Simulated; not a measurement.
# Amorphous Ge₂Sb₂Te₅ at 5.80 g/cm³: density of states by PBE and r²SCAN

Amorphous Ge₂Sb₂Te₅ at 5.80 g/cm³. The cell has 72 atoms. It was melted and quenched with a machine-learned potential, then relaxed with PBE. The same atoms were then run with PBE and r²SCAN, each at the Γ point alone. Each curve has its zero at its own highest filled level.

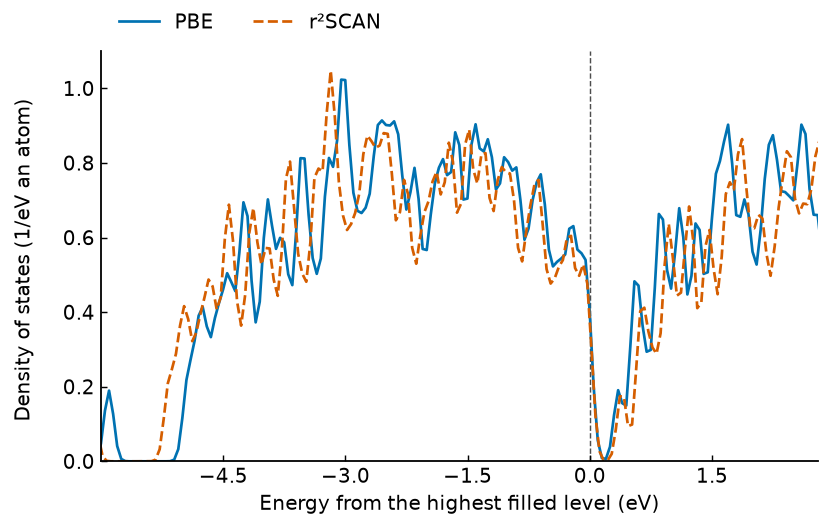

```
functional  gap (eV)
       PBE      0.35
    r²SCAN      0.39
```

From PBE to r²SCAN the gap grows by 0.04 eV, from 0.35 to 0.39 eV. Spin–orbit coupling is left out.

Unless a measurement is named, the values are calculated.

Run times and hardware (SCF and DOS, Ge2Sb2Te5, 72 atoms, k-mesh 1×1×1), all on 4 threads of Intel Xeon 6975P-C (Granite Rapids), shared host:

| level | cutoff | wall time |
| --- | --- | --- |
| PBE+D3(BJ) | 420 eV | 26 s |
| r2SCAN+D3(BJ) | 500 eV | 59 s |
